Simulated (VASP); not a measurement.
**PbO (Litharge): the band gap up a ladder of functionals**

Wanted: bands and gap of PbO (Litharge) from one functional after another. The levels: LDA, PBEsol, PBE, r2SCAN, TB-mBJ, AM05, SCAN, HSE06, B3LYP, HSEsol, PBE-EpsX, r2SCAN-EpsX, PBE + SOC, HSE06 + SOC and TB-mBJ + SOC. LASPH is on for some levels and off for others; the table marks which. The start is a cell from a database of measured crystal structures.

Calculated with VASP 6.6.1; LDA; plane waves and PAW (Pb_d, O), in the first sound run; inputs show where later runs differ.

The database entry behind the starting cell differs from later determinations by our own check (an axis about 0.4 % long against later determinations), so it need not match the best structure at ambient conditions.

### 1. Starting point

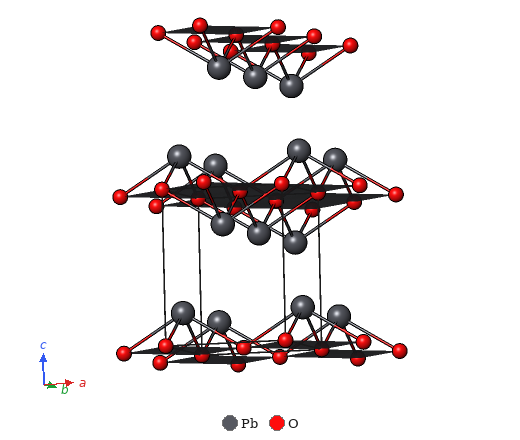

The starting structure, seen from a free direction (lead dark grey, oxygen red). 1×2×2 cells are drawn. Some periodic images of atoms are drawn too.

As a file:

```xyz
4
Lattice="3.9900 0.0000 0.0000 0.0000 3.9900 0.0000 0.0000 0.0000 5.0100" Properties=species:S:1:pos:R:3 pbc="T T T"
Pb    0.0000    1.9950    1.2024
Pb    1.9950    0.0000    3.8076
O     0.0000    0.0000    0.0000
O     1.9950    1.9950    0.0000
```

### 2. Bands with LDA, k 4×4×3

Levels along the symmetry lines show where the bands peak and cross; KPOINTS_OPT computes them in the converged potential. LDA, the lowest rung, knows the local density alone.

Contents of INCAR:

```
SYSTEM = PbO
PREC = Accurate
ENCUT = 520
EDIFF = 1E-06
NELM = 100
ISMEAR = 0
SIGMA = 0.02
LREAL = .FALSE.
ALGO = Normal
GGA = CA
NBANDS = 34
LORBIT = 11
LWAVE = .FALSE.
LCHARG = .FALSE.
KPAR = 4
NCORE = 2
```

Contents of POSCAR:

```
PbO
1.0
    3.9900000000      0.0000000000      0.0000000000
    0.0000000000      3.9900000000      0.0000000000
    0.0000000000      0.0000000000      5.0100000000
Pb O
2 2
Direct
    0.0000000000      0.5000000000      0.2400000000
    0.5000000000      0.0000000000      0.7600000000
    0.0000000000      0.0000000000      0.0000000000
    0.5000000000      0.5000000000      0.0000000000
```

Contents of KPOINTS:

```
Automatic mesh
0
Gamma
4 4 3
0 0 0
```

Contents of KPOINTS_OPT:

```
Line mode
16
Line-mode
Reciprocal
  0.00000000   0.00000000   0.00000000 GAMMA
  0.00000000   0.50000000   0.00000000 X

  0.00000000   0.50000000   0.00000000 X
  0.50000000   0.50000000   0.00000000 M

  0.50000000   0.50000000   0.00000000 M
  0.00000000   0.00000000   0.00000000 GAMMA

  0.00000000   0.00000000   0.00000000 GAMMA
  0.00000000   0.00000000   0.50000000 Z

  0.00000000   0.00000000   0.50000000 Z
  0.00000000   0.50000000   0.50000000 R

  0.00000000   0.50000000   0.50000000 R
  0.50000000   0.50000000   0.50000000 A

  0.50000000   0.50000000   0.50000000 A
  0.00000000   0.00000000   0.50000000 Z

  0.00000000   0.50000000   0.00000000 X
  0.00000000   0.50000000   0.50000000 R

  0.50000000   0.50000000   0.00000000 M
  0.50000000   0.50000000   0.50000000 A
```

Potentials, in the order of the species: Pb_d and O (PBE family, release 64).

On the command line:

```sh
$ mpirun -np 8 vasp_std
```

Numbers of over 12 decimals in the logs are rounded to 6 here.

Output:

```text
[banner, memory and clock lines left out]
running    8 mpi-ranks, on    1 nodes
 distrk:  each k-point on    2 cores,    4 groups
 distr:  one band on    2 cores,    1 groups

 POSCAR found type information on POSCAR PbO
 POSCAR found :  2 types and       4 ions
|                                                                             |
|               ----> ADVICE to this user running VASP <----                  |
|                                                                             |
|     You enforced a specific xc type in the INCAR file but a different       |
|     [... a line on the potential file left out ...]
|     I HOPE YOU KNOW WHAT YOU ARE DOING!                                     |
|                                                                             |

 LDA part: xc-table for (Slater(with rela. corr.)+CA(PZ))
 , standard interpolation
 POSCAR, INCAR and KPOINTS ok, starting setup
 FFT: planning ... GRIDC
 FFT: planning ... GRID_SOFT
 FFT: planning ... GRID
 WAVECAR not read
 entering main loop
       N       E                     dE             d eps       ncg     rms          rms(c)
DAV:   1     0.457873555993E+03    0.45787E+03   -0.18881E+04   816   0.139E+03
DAV:   2     0.285473434248E+02   -0.42933E+03   -0.40190E+03   824   0.388E+02
DAV:   3    -0.260809569985E+02   -0.54628E+02   -0.52903E+02   996   0.152E+02
DAV:   4    -0.286180308052E+02   -0.25371E+01   -0.25275E+01   976   0.332E+01
DAV:   5    -0.287057217724E+02   -0.87691E-01   -0.87666E-01  1112   0.654E+00    0.114E+01
DAV:   6    -0.248080180122E+02    0.38977E+01   -0.18439E+01  1246   0.330E+01    0.557E+00
DAV:   7    -0.245484551456E+02    0.25956E+00   -0.25499E+00  1046   0.962E+00    0.239E+00
DAV:   8    -0.244812882240E+02    0.67167E-01   -0.50469E-01   958   0.372E+00    0.620E-01
DAV:   9    -0.244751086255E+02    0.61796E-02   -0.33304E-02  1288   0.132E+00    0.218E-01
DAV:  10    -0.244756697909E+02   -0.56117E-03   -0.84546E-03  1186   0.876E-01    0.815E-02
DAV:  11    -0.244753962145E+02    0.27358E-03   -0.14163E-03  1502   0.392E-01    0.328E-02
DAV:  12    -0.244753853514E+02    0.10863E-04   -0.19737E-04  1222   0.104E-01    0.946E-03
DAV:  13    -0.244753838910E+02    0.14604E-05   -0.26146E-05  1176   0.359E-02    0.263E-03
DAV:  14    -0.244753839671E+02   -0.76112E-07   -0.15039E-06   730   0.857E-03
   1 F= -.24475384E+02 E0= -.24475384E+02  d E =-.824498E-12
 Start KPOINTS_OPT (optional k-point list driver)
k-point batch [1-12\144]
       N       E                     dE             ncg
DAV:   1     0.271059301785E+04   -0.12547E+04      816
DAV:   2    -0.234652599534E+04   -0.50571E+04      840
DAV:   3    -0.297125601360E+04   -0.62473E+03      954
DAV:   4    -0.300146757086E+04   -0.30212E+02      998
DAV:   5    -0.300255230348E+04   -0.10847E+01     1168
DAV:   6    -0.300258578518E+04   -0.33482E-01     1098
DAV:   7    -0.300258634645E+04   -0.56127E-03     1168
DAV:   8    -0.300258636346E+04   -0.17014E-04      958
DAV:   9    -0.300258636361E+04   -0.14255E-06      704
[...]
k-point batch [133-144\144]
       N       E                     dE             ncg
DAV:   1     0.254145240198E+04   -0.14538E+05      816
DAV:   2    -0.237721060309E+04   -0.49187E+04      832
DAV:   3    -0.299464427923E+04   -0.61743E+03     1006
DAV:   4    -0.302256464645E+04   -0.27920E+02      992
DAV:   5    -0.302358488906E+04   -0.10202E+01     1168
DAV:   6    -0.302361880095E+04   -0.33912E-01     1100
DAV:   7    -0.302362001932E+04   -0.12184E-02     1170
DAV:   8    -0.302362002669E+04   -0.73689E-05     1012
DAV:   9    -0.302362002685E+04   -0.15230E-06      722
```

It took 36 s on 8 MPI ranks of AMD EPYC 7R43, shared host; peak memory 1.2 GiB; 4.7 min of CPU time.

Lines that name or quote the potential files are left out of all logs, and their timing lines are given in words.

OUTCAR, selected parts (step 2):

```text
ion  position               nearest neighbor table
   1  0.000  0.500  0.240-   3 2.33   4 2.33   3 2.33   4 2.33   2 3.71   2 3.71   2 3.71   2 3.71
                             2 3.84   2 3.84   2 3.84   2 3.84
   2  0.500  0.000  0.760-   3 2.33   4 2.33   4 2.33   3 2.33   1 3.71   1 3.71   1 3.71   1 3.71
                             1 3.84   1 3.84   1 3.84   1 3.84
   3  0.000  0.000  0.000-   1 2.33   2 2.33   1 2.33   2 2.33
   4  0.500  0.500  0.000-   1 2.33   2 2.33   2 2.33   1 2.33

  LATTYP: Found a simple tetragonal cell.
 ALAT       =     3.9900000000
 C/A-ratio  =     1.2556390977

 Subroutine GETGRP returns: Found 16 space group operations
 (whereof  8 operations were pure point group operations)

The static configuration has the point symmetry D_2d.
 The point group associated with its full space group is D_4h.

 Found     12 irreducible k-points:

   k-points           NKPTS =     12   k-points in BZ     NKDIM =     12   number of bands    NBANDS=     34

   dimension x,y,z NGX =    30 NGY =   30 NGZ =   40
   dimension x,y,z NGXF=    60 NGYF=   60 NGZF=   80

   ENCUT  =  520.0 eV  38.22 Ry    6.18 a.u.   7.42  7.42  9.32*2*pi/ulx,y,z

   NELECT =      40.0000    total number of electrons

 k-points in reciprocal lattice and weights: Automatic mesh
   0.00000000  0.00000000  0.00000000       0.021
   0.25000000  0.00000000  0.00000000       0.083
   0.50000000  0.00000000  0.00000000       0.042
   0.25000000  0.25000000  0.00000000       0.083
   0.50000000  0.25000000  0.00000000       0.083
   0.50000000  0.50000000  0.00000000       0.021
   0.00000000  0.00000000  0.33333333       0.042
   0.25000000  0.00000000  0.33333333       0.167
   0.50000000  0.00000000  0.33333333       0.083
   0.25000000  0.25000000  0.33333333       0.167
   0.50000000  0.25000000  0.33333333       0.167
   0.50000000  0.50000000  0.33333333       0.042

 average (electrostatic) potential at core
       1 -91.2952       2 -91.2952       3 -69.2961       4 -69.2961

 E-fermi :   4.7714

 k-point     1 :       0.0000    0.0000    0.0000
  band No.  band energies     occupation
    ...
     16       0.4843      2.00000
     17       3.0452      2.00000
     18       3.1164      2.00000
     19       3.1164      2.00000
     20       4.6832      2.00000
     21       7.0396      0.00000
     22      10.1334      0.00000
     23      10.1903      0.00000
     24      10.1903      0.00000
     25      11.1871      0.00000
    ...

 k-point     2 :       0.2500    0.0000    0.0000
  band No.  band energies     occupation
    ...
     16       0.8519      2.00000
     17       2.2413      2.00000
     18       2.7076      2.00000
     19       2.8109      2.00000
     20       4.4882      2.00000
     21       8.1688      0.00000
     22       8.1884      0.00000
     23      10.1237      0.00000
     24      10.5088      0.00000
     25      11.0053      0.00000
    ...

 k-point     3 :       0.5000    0.0000    0.0000
  band No.  band energies     occupation
    ...
     16       1.5404      2.00000
     17       1.7590      2.00000
     18       1.7590      2.00000
     19       3.0420      2.00000
     20       3.0420      2.00000
     21       8.0094      0.00000
     22       8.0094      0.00000
     23      11.2135      0.00000
     24      11.2135      0.00000
     25      11.2400      0.00000
    ...

  Total       -1.6748993     -1.6748993     -1.5960342      0.0000000      0.0000000      0.0000000
  in kB      -33.6446300    -33.6446300    -32.0604232      0.0000000      0.0000000      0.0000000
  external PRESSURE =     -33.1165610 kB  Pullay stress =       0.0000000 kB

  energy-cutoff  :      520.00
  volume of cell :       79.76
      direct lattice vectors                 reciprocal lattice vectors
     3.990000000  0.000000000  0.000000000     0.250626566  0.000000000  0.000000000
     0.000000000  3.990000000  0.000000000     0.000000000  0.250626566  0.000000000
     0.000000000  0.000000000  5.010000000     0.000000000  0.000000000  0.199600798

 POSITION                                       TOTAL-FORCE (eV/Angst)
 -----------------------------------------------------------------------------------
      0.00000      1.99500      1.20240         0.000000     -0.000000     -0.517773
      1.99500      0.00000      3.80760        -0.000000      0.000000      0.517773
      0.00000      0.00000      0.00000         0.000000     -0.000000     -0.000000
      1.99500      1.99500      0.00000         0.000000      0.000000     -0.000000
 -----------------------------------------------------------------------------------
    total drift:                                0.000000      0.000000      0.000000

  FREE ENERGIE OF THE ION-ELECTRON SYSTEM (eV)
  ---------------------------------------------------
  free  energy   TOTEN  =       -24.4753839671 eV

  energy  without entropy=      -24.4753839671  energy(sigma->0) =      -24.47538397

 total charge
# of ion       s       p       d       tot
------------------------------------------
    1        1.363   0.625   9.877  11.865
    2        1.363   0.625   9.877  11.865
    3        1.566   3.360   0.000   4.926
    4        1.566   3.360   0.000   4.926
--------------------------------------------------
tot          5.857   7.971  19.754  33.582

[... 3 further parts left out ...]
```

Spin-orbit coupling is off here; with elements this heavy it splits and shifts levels by tenths of an eV or more. The PAW data sets were made with PBE, though LDA sets exist; this is a small mismatch. At this level the cell is under a tension of 3.3 GPa, so at these settings it is away from equilibrium.

This step gave:

```
SCF cycles                        : 14
electrons                         : 40
bands                             : 34
irreducible k-points              : 12
symmetry operations               : 16
free energy (TOTEN)               : -24.48 eV
Fermi energy                      : 4.771 eV
pressure                          : -3.312 GPa
metallic                          : no
least gap on mesh and path        : 1.093 eV
least direct gap on mesh and path : 2.054 eV
valence top at k                  : 0.06667, 0.06667, 0
conduction bottom at k            : 0.5, 0.5, 0
least direct gap at k             : 0.5, 0.5, 0
```

The electronic bands at the labelled points (eV, zero at the valence-band top; v1 is the highest filled band, c1 the lowest empty one):

| point | v4 | v3 | v2 | v1 | c1 | c2 | c3 | c4 |
| --- | --- | --- | --- | --- | --- | --- | --- | --- |
| Γ | -1.65 | -1.58 | -1.58 | -0.01 | 2.34 | 5.44 | 5.50 | 5.50 |
| X | -2.94 | -2.94 | -1.65 | -1.65 | 3.31 | 3.31 | 6.52 | 6.52 |
| M | -1.66 | -1.66 | -0.96 | -0.96 | 1.09 | 1.09 | 5.15 | 5.15 |
| Γ | -1.65 | -1.58 | -1.58 | -0.01 | 2.34 | 5.44 | 5.50 | 5.50 |
| Z | -1.69 | -1.61 | -1.61 | -0.93 | 1.88 | 3.85 | 3.85 | 4.17 |
| R | -2.90 | -2.90 | -0.97 | -0.97 | 3.02 | 3.02 | 6.17 | 6.17 |
| A | -2.27 | -2.27 | -0.96 | -0.96 | 3.37 | 3.37 | 4.68 | 4.68 |
| Z | -1.69 | -1.61 | -1.61 | -0.93 | 1.88 | 3.85 | 3.85 | 4.17 |
| jump to X | -2.94 | -2.94 | -1.65 | -1.65 | 3.31 | 3.31 | 6.52 | 6.52 |
| R | -2.90 | -2.90 | -0.97 | -0.97 | 3.02 | 3.02 | 6.17 | 6.17 |
| jump to M | -1.66 | -1.66 | -0.96 | -0.96 | 1.09 | 1.09 | 5.15 | 5.15 |
| A | -2.27 | -2.27 | -0.96 | -0.96 | 3.37 | 3.37 | 4.68 | 4.68 |

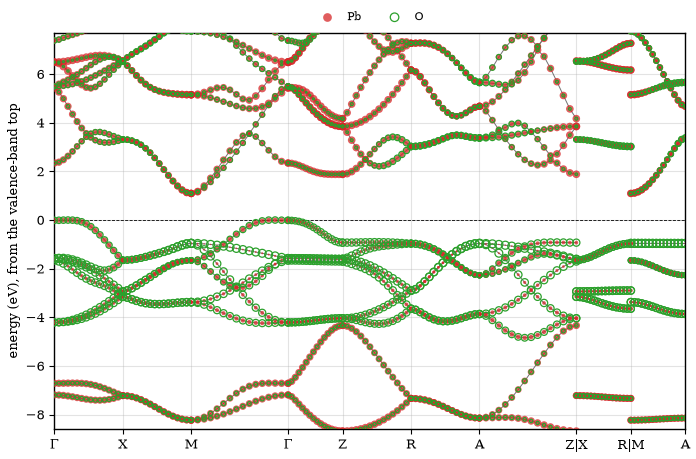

Electronic bands along the path; dots are coloured as in the legend, and their area grows with the weight.

Force by atom:

| atom | x (eV/Å) | y (eV/Å) | z (eV/Å) | size |
| --- | --- | --- | --- | --- |
| Pb1 | 0.000 | 0.000 | -0.518 | 0.518 |
| Pb2 | 0.000 | 0.000 | 0.518 | 0.518 |
| O3 | 0.000 | 0.000 | 0.000 | 0.000 |
| O4 | 0.000 | 0.000 | 0.000 | 0.000 |

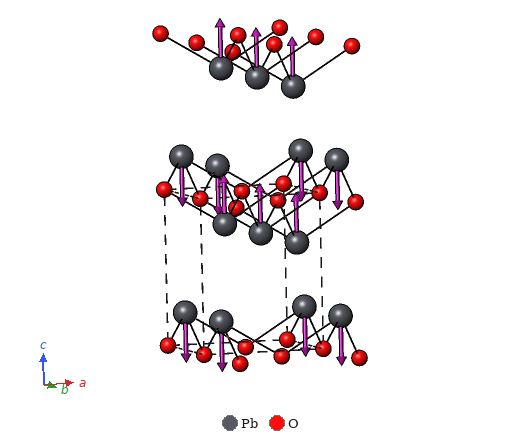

Force as arrows, the longest 0.518 eV/Å. 1×2×2 cells are drawn. Some periodic images of atoms are drawn too.

The gap is 1.09 eV, indirect.

(Part 1 of 9 ends here.)

[Lines on the potential files, build, host, timing and source positions are cut from VASP's logs without a mark.]

[Logs are printed without paths, hosts, clocks, repeated set-up lines and the standing remarks that a program may print on its own settings, such as how far it seeks lower states.]

[Hosts, paths, dates, database ids (printed as entryN), source tags and the programs' standing remarks are cut or masked in the printed files.]

[A measured line is paired with the nearest computed mode of its activity, which favours agreement.]

[In band tables of VASP the shares of atoms and orbitals are scaled to a sum of 1 inside the atoms' spheres.]
